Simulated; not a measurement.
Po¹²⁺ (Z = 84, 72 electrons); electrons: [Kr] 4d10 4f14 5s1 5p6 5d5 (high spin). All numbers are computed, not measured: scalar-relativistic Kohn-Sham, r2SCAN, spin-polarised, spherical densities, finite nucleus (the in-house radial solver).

Wanted: the radial spin density.

The curve integrates to 6 unpaired electrons, held by 5s (+1) and 5d (+5). Its largest value, 8.47 electrons/bohr, lies near r = 0.89 bohr. Regions of the opposite sign are negligible.

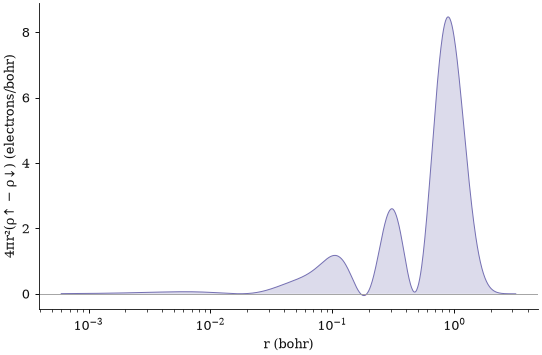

Time and hardware: the run behind this needed 0.33 s on one thread (processor not recorded).
